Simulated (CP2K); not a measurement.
**NbCl5 (SMILES [Cl][Nb]([Cl])([Cl])([Cl])[Cl]): IPEA1-xTB**

Aim: the vertical electron affinity of NbCl5 at IPEA1-xTB, from 2 runs. 

Program for the calculation: CP2K 2026.2.

5 further runs of the same task are left out: 2 that didn't finish, 3 set aside as unsound or not needed.

## Step 1: Starting point

NbCl5 has 6 atoms, charge 0, and is taken as a singlet. As SMILES, `[Cl][Nb]([Cl])([Cl])([Cl])[Cl]`. Geometry: a GFN2-xTB relaxation, a rough one for these elements and not checked as a minimum.

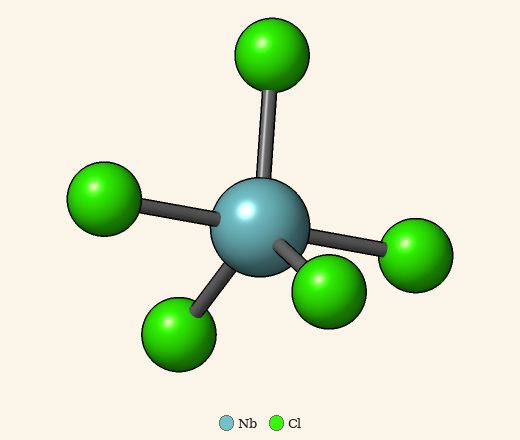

Viewed from a chosen angle; niobium teal, chlorine green.

## Step 2: Energy and forces at IPEA1-xTB

The input, molecule.inp:

```
&FORCE_EVAL
    METHOD QS
    &DFT
        &QS
            METHOD XTB
            EPS_DEFAULT 1.0E-10
            &XTB
                GFN_TYPE TBLITE
                &TBLITE
                    METHOD IPEA1
                &END TBLITE
                CHECK_ATOMIC_CHARGES F
            &END XTB
        &END QS
        &POISSON
            PERIODIC NONE
            POISSON_SOLVER ANALYTIC
        &END POISSON
        &SCF
            SCF_GUESS ATOMIC
            EPS_SCF 1.0E-07
            MAX_SCF 150
            ADDED_MOS 2
            &DIAGONALIZATION
                ALGORITHM STANDARD
            &END DIAGONALIZATION
            &MIXING
                METHOD DIRECT_P_MIXING
                ALPHA 0.4
            &END MIXING
            &SMEAR ON
                METHOD FERMI_DIRAC
                ELECTRONIC_TEMPERATURE [K] 300
            &END SMEAR
        &END SCF
        &PRINT
            &MOMENTS
                PERIODIC F
                REFERENCE COM
                MAX_MOMENT 1
            &END MOMENTS
            &MO ON
                ENERGIES T
                OCCUPATION_NUMBERS T
                NDIGITS 6
                &EACH
                    QS_SCF 0
                &END EACH
                ADD_LAST NUMERIC
            &END MO
            &HIRSHFELD OFF
            &END HIRSHFELD
        &END PRINT
    &END DFT
    &SUBSYS
        &CELL
            ABC 13.4 13.9 14.6
            PERIODIC NONE
        &END CELL
        &COORD
            Nb     6.136730     6.949605     7.301045
            Cl     6.120250     6.944495     9.604355
            Cl     6.149770     6.954805     4.995645
            Cl     8.393470     6.950515     7.315115
            Cl     5.006530     8.904265     7.298455
            Cl     5.007690     4.995735     7.288715
        &END COORD
    &END SUBSYS
    &PRINT
        &FORCES ON
        &END FORCES
    &END PRINT
&END FORCE_EVAL

&GLOBAL
    PROJECT_NAME molecule
    RUN_TYPE ENERGY_FORCE
    PRINT_LEVEL MEDIUM
&END GLOBAL
```

Launch:

```
$ OMP_NUM_THREADS=1 cp2k.psmp -i molecule.inp -o molecule.out
```

The program printed:

```text
CP2K| version string:                                       CP2K version 2026.2
 CP2K| Input file name                                              molecule.inp

 GLOBAL| Basis set file name                                           BASIS_SET
 GLOBAL| Potential file name                                           POTENTIAL
 GLOBAL| Coordinate file name                                      __STD_INPUT__
 GLOBAL| Method name                                                        CP2K
 GLOBAL| Project name                                                   molecule
 GLOBAL| Run type                                                   ENERGY_FORCE
 GLOBAL| FFT library                                                       FFTW3
 GLOBAL| Diagonalization library                                       ScaLAPACK
 GLOBAL| Global print level                                               MEDIUM
 GLOBAL| Total number of message passing processes                             1
 GLOBAL| Number of threads for this process                                    1
 GLOBAL| CPU model name           Intel(R) Xeon(R) Platinum 8259CL CPU @ 2.50GHz

 CELL| Volume [angstrom^3]:                                          2719.396000
 CELL| Vector a [angstrom]:      13.400     0.000     0.000   |a| =    13.400000
 CELL| Vector b [angstrom]:       0.000    13.900     0.000   |b| =    13.900000
 CELL| Vector c [angstrom]:       0.000     0.000    14.600   |c| =    14.600000
 CELL| Angle (b,c), alpha [degree]:                                    90.000000
 CELL| Angle (a,c), beta  [degree]:                                    90.000000
 CELL| Angle (a,b), gamma [degree]:                                    90.000000
 CELL| Numerically orthorhombic:                                             YES
 CELL| Periodicity                                                          NONE

 GENERATE|  Preliminary Number of Bonds generated:                             0
 GENERATE|  Achieved consistency in connectivity generation.

                  #####   #####        #     #   #     #       #
                 #     # #     #      #    ##### #     #   # #####  ####
                 #     # #           #       #   ###   #       #   #    #
                 #     #  #####     #        #   #  #  #   #   #   ######
                 #   # #       #   #         #   #   # #   #   #   #
                 #    #  #     #  #          #   #  #  # # #   #    #   #
                  #### #  #####  #           #   ###   ##  #   #     ###

                                   IPEA1-xTB
                                 Version 0.0

 xTB| Parameter file                                             xTB1_parameters
 xTB| Basis expansion STO-NG                                                   6
 xTB| Basis expansion STO-NG for Hydrogen                                      4
 xTB| Repulsive pair potential accuracy                               0.1000E-09
 xTB| Repulsive enhancement factor                                      0.000000
 xTB| Halogen interaction potential                                            T
 xTB| Halogen interaction potential cutoff radius                         20.000
 xTB| Nonbonded interactions                                                   F
 xTB| vdW potential type:                                              DFTD3(BJ)
 xTB| D3 Dispersion: Parameter                                         dftd3.dat
 xTB| Huckel constants ks kp kd                        1.850     2.250     2.000
 xTB| Huckel constants ksp k2sh                                  2.080     2.850
 xTB| Mataga-Nishimoto exponent                                            2.000
 xTB| Repulsion potential exponent                                         1.500
 xTB| Coordination number scaling kcn(s) kcn(p) kc     0.006    -0.003    -0.005
 xTB| Electronegativity scaling                                           -0.007
 xTB| Halogen potential scaling kxr kx2                          1.300     0.440
 xTB| SCC mixer:                                                       AUTO
 xTB| tblite accuracy:                                                 1.000E+00
 xTB| tblite SCC mixer damping:                                            0.400
 xTB| tblite SCC mixer iterations:                                           250
 xTB| tblite SCC mixer memory:                                               250
 xTB| tblite SCC mixer solver:                                         GVD
 xTB| tblite SCC mixer omega0:                                         1.000E-02
 xTB| tblite SCC mixer min weight:                                     1.000E+00
 xTB| tblite SCC mixer max weight:                                     1.000E+05
 xTB| tblite SCC mixer weight factor:                                  1.000E-02

 ATOMIC KIND INFORMATION

  1. Atomic kind: Nb                                    Number of atoms:       1

     Orbital Basis Set                                                 Nb_STO-6G

       Number of orbital shell sets:                                           3
       Number of orbital shells:                                               3
       Number of primitive Cartesian functions:                               16
       Number of Cartesian basis functions:                                   10
       Number of spherical basis functions:                                    9
       Norm type:                                                              3

     AE Potential information for                                        Niobium
       Gaussian exponent of the core charge distribution:               1.113834
       Electronic configuration (s p d ...):                       1   0   4   0

  2. Atomic kind: Cl                                    Number of atoms:       5

     Orbital Basis Set                                                 Cl_STO-6G

       Number of orbital shell sets:                                           3
       Number of orbital shells:                                               3
       Number of primitive Cartesian functions:                               16
       Number of Cartesian basis functions:                                   10
       Number of spherical basis functions:                                    9
       Norm type:                                                              3

     AE Potential information for                                       Chlorine
       Gaussian exponent of the core charge distribution:               2.040608
       Electronic configuration (s p d ...):                       2   5   0   0

 MOLECULE KIND INFORMATION

 All atoms are their own molecule, skipping detailed information

 TOTAL NUMBERS AND MAXIMUM NUMBERS

  Total number of            - Atomic kinds:                                   2
                             - Atoms:                                          6
                             - Shell sets:                                    18
                             - Shells:                                        18
                             - Primitive Cartesian functions:                 96
                             - Cartesian basis functions:                     60
                             - Spherical basis functions:                     54

  Maximum angular momentum of the orbital basis functions:                     2

 MODULE QUICKSTEP: ATOMIC COORDINATES IN ANGSTROM

   Atom Kind Element         X             Y             Z       Z(eff)     Mass
      1    1 Nb   41      6.136730      6.949605      7.301045   5.0000  92.9064
      2    2 Cl   17      6.120250      6.944495      9.604355   7.0000  35.4530
      3    2 Cl   17      6.149770      6.954805      4.995645   7.0000  35.4530
      4    2 Cl   17      8.393470      6.950515      7.315115   7.0000  35.4530
      5    2 Cl   17      5.006530      8.904265      7.298455   7.0000  35.4530
      6    2 Cl   17      5.007690      4.995735      7.288715   7.0000  35.4530

 SCF PARAMETERS         Density guess:                                    ATOMIC
                        --------------------------------------------------------
                        max_scf:                                             150
                        max_scf_history:                                       0
                        max_diis:                                              4
                        --------------------------------------------------------
                        eps_scf:                                        1.00E-07
                        eps_scf_history:                                0.00E+00
                        eps_diis:                                       1.00E-01
                        eps_eigval:                                     1.00E-05
                        --------------------------------------------------------
                        level_shift [a.u.]:                             0.000000
                        added MOs                                        34    0
                        --------------------------------------------------------
                        Mixing method:                           DIRECT_P_MIXING
                        --------------------------------------------------------
                        Smear method:                                FERMI_DIRAC
                        Electronic temperature [K]:                        300.0
                        Electronic temperature [a.u.]:                  9.50E-04
                        Accuracy threshold:                             1.00E-10
                        --------------------------------------------------------
                        No outer SCF

 PW_GRID| Information for grid number                                          1
 PW_GRID| Cutoff [a.u.]                                                      1.0
 PW_GRID| spherical cutoff:                                                   NO
 PW_GRID|   Bounds   1             -6       5                Points:          12
 PW_GRID|   Bounds   2             -6       5                Points:          12
 PW_GRID|   Bounds   3             -7       7                Points:          15
 PW_GRID| Volume element (a.u.^3)   8.496         Volume (a.u.^3)     18351.3941
 PW_GRID| Grid span                                                    FULLSPACE

 POISSON| Solver                                                        ANALYTIC
 POISSON| Periodicity                                                       NONE

 Extrapolation method: initial_guess

 Number of electrons:                                                         40
 Number of occupied orbitals:                                                 20
 Number of molecular orbitals:                                                54

 Number of orbital functions:                                                 54
 Number of independent orbital functions:                                     54

 SCF WAVEFUNCTION OPTIMIZATION

  Step     Update method      Time    Convergence         Total energy    Change
  ------------------------------------------------------------------------------
     1 TBLite/Diag 0.40E+00    0.0     2.56402737       -20.3431320037 -2.03E+01
     2 TBLite/Diag 0.40E+00    0.0     2.56737999       -23.2305082014 -2.89E+00
     3 TBLite/Diag 0.40E+00    0.0     0.25694010       -23.9188457304 -6.88E-01
     4 TBLite/Diag 0.40E+00    0.0     0.94066449       -23.2154759937  7.03E-01
     5 TBLite/Diag 0.40E+00    0.0     0.00487568       -23.2222688099 -6.79E-03
     6 TBLite/Diag 0.40E+00    0.0     0.32713659       -23.6236156201 -4.01E-01
     7 TBLite/Diag 0.40E+00    0.0     0.41389984       -23.9290643262 -3.05E-01
     8 TBLite/Diag 0.40E+00    0.0     0.00668832       -23.9266669331  2.40E-03
     9 TBLite/Diag 0.40E+00    0.0     0.06019263       -23.9007653082  2.59E-02
    10 TBLite/Diag 0.40E+00    0.0     0.00107661       -23.9012930188 -5.28E-04
    11 TBLite/Diag 0.40E+00    0.0     0.01171773       -23.8951563836  6.14E-03
    12 TBLite/Diag 0.40E+00    0.0     0.00006472       -23.8951865589 -3.02E-05
    13 TBLite/Diag 0.40E+00    0.0     0.00004438       -23.8951636201  2.29E-05
    14 TBLite/Diag 0.40E+00    0.0     0.00000741       -23.8951679550 -4.33E-06
    15 TBLite/Diag 0.40E+00    0.0     0.00000984       -23.8951732454 -5.29E-06
    16 TBLite/Diag 0.40E+00    0.0     0.00000207       -23.8951743435 -1.10E-06
    17 TBLite/Diag 0.40E+00    0.0     0.00000042       -23.8951745527 -2.09E-07
    18 TBLite/Diag 0.40E+00    0.0     4.0198E-09       -23.8951745535 -8.02E-10

  *** SCF run converged in    18 steps ***

  Core Hamiltonian energy:                                    -24.02455129471675
  Repulsive potential energy:                                   0.02969008599456
  Electrostatic energy:                                         0.10478177439093
  Self-consistent dispersion energy:                            0.00000000000000
  Non-self consistent dispersion energy:                       -0.00509511913387
  Correction for halogen bonding:                               0.00000000000000
  Electronic entropic energy:                                  -0.00000000000000
  Fermi energy:                                                -0.45243390413220

  Total energy:                                               -23.89517455346513
  Total energy (extrapolated to T->0):                        -23.89517455346513

 MULLIKEN POPULATION ANALYSIS

  # Atom   Element   Kind        Atomic population                    Net charge
       1     Nb         1                 4.700337                      0.299663
       2     Cl         2                 7.093813                     -0.093813
       3     Cl         2                 7.094746                     -0.094746
       4     Cl         2                 7.036825                     -0.036825
       5     Cl         2                 7.037342                     -0.037342
       6     Cl         2                 7.036938                     -0.036938
 # Total charge                          40.000000                      0.000000

 TB_DIPOLE| Dipole type                                             non-periodic
 TB_DIPOLE| Ref. Point [Bohr]      11.59526606      13.13329406      13.79624648
 TB_DIPOLE| Moment [a.u.]           0.00210519      -0.00163531       0.00450096
 TB_DIPOLE| Moment [Debye]          0.00535086      -0.00415655       0.01144029
 TB_DIPOLE| Derivative [a.u.]       0.00000000       0.00000000       0.00000000

 MO| EIGENVALUES AND OCCUPATION NUMBERS
 MO|
 MO|  Index      Eigenvalue [a.u.]        Eigenvalue [eV]             Occupation
 MO|      1              -1.034678             -28.155012               2.000000
 MO|      2              -1.028436             -27.985160               2.000000
 MO|      3              -1.028278             -27.980860               2.000000
 MO|      4              -1.023950             -27.863101               2.000000
 MO|      5              -0.969899             -26.392294               2.000000
 MO|      6              -0.584832             -15.914095               2.000000
[... 46 lines of this table left out ...]
 MO|     53               1.013900              27.589631               0.000000
 MO|     54               1.146113              31.187311               0.000000
 MO| Sum:                                                              40.000000
 MO| E(Fermi):           -0.452434 a.u.        -12.311353 eV
 MO| Band gap:            0.110744 a.u.          3.013500 eV

 ENERGY| Total FORCE_EVAL ( QS ) energy [hartree]            -23.895174553465132

 FORCES| Atomic forces [hartree/bohr]
 FORCES|   Atom     x               y               z               |f|
 FORCES|      1 -2.13850407E-04  2.17347603E-04 -2.76664287E-04   4.11722121E-04
 FORCES|      2  1.73147593E-04  3.02789232E-05 -1.64040271E-02   1.64049689E-02
 FORCES|      3 -4.68929564E-05 -1.96087949E-06  1.67480007E-02   1.67480665E-02
 FORCES|      4 -1.58376653E-02 -1.22593567E-05 -1.17797091E-04   1.58381082E-02
 FORCES|      5  8.02930682E-03 -1.38116176E-02 -3.31883739E-05   1.59759711E-02
 FORCES|      6  7.89595429E-03  1.35782113E-02  8.36761848E-05   1.57073524E-02
 FORCES| Sum     6.24500451E-17  1.00613962E-16 -1.06875229E-16
 FORCES| Total atomic force                                       1.59516432E-16

 MEMORY| Estimated peak process memory [MiB]                                 193

 -------------------------------------------------------------------------------
 ----                             MULTIGRID INFO                            ----
 -------------------------------------------------------------------------------
 total grid count     :          1056              cutoff [a.u.]            1.00

 -------------------------------------------------------------------------------
 -                                                                             -
 -                                T I M I N G                                  -
 -                                                                             -
 -------------------------------------------------------------------------------
 SUBROUTINE                       CALLS  ASD         SELF TIME        TOTAL TIME
                                MAXIMUM       AVERAGE  MAXIMUM  AVERAGE  MAXIMUM
 CP2K                                 1  1.0    0.005    0.005    0.099    0.099
 qs_forces                            1  2.0    0.000    0.000    0.086    0.086
 qs_energies                          1  3.0    0.000    0.000    0.076    0.076
 scf_env_do_scf                       1  4.0    0.000    0.000    0.069    0.069
 scf_env_do_scf_inner_loop           18  5.0    0.003    0.003    0.069    0.069
 qs_scf_new_mos                      18  6.0    0.000    0.000    0.061    0.061
 cp_dbcsr_plus_fm_fm_t               20  7.9    0.000    0.000    0.028    0.028
 calculate_dm_sparse                 19  7.0    0.000    0.000    0.027    0.027
 dbcsr_multiply_generic              20  8.9    0.001    0.001    0.020    0.020
 eigensolver                         19  7.0    0.001    0.001    0.017    0.017
 cp_fm_syevd                         19  8.0    0.000    0.000    0.013    0.013
 copy_dbcsr_to_fm                    37  7.4    0.001    0.001    0.013    0.013
 dbcsr_complete_redistribute         77  9.2    0.005    0.005    0.012    0.012
 make_m2s                            40  9.9    0.001    0.001    0.011    0.011
 qs_diis_b_step                      17  7.0    0.000    0.000    0.010    0.010
 -------------------------------------------------------------------------------

 -------------------------------------------------------------------------------
```

It took 1.6 s on 1 thread of Intel Xeon Platinum 8259CL at 2.50GHz (Skylake/Cascade Lake), shared host; peak memory 0.19 GiB.

(Part 1 of 2 ends here.)
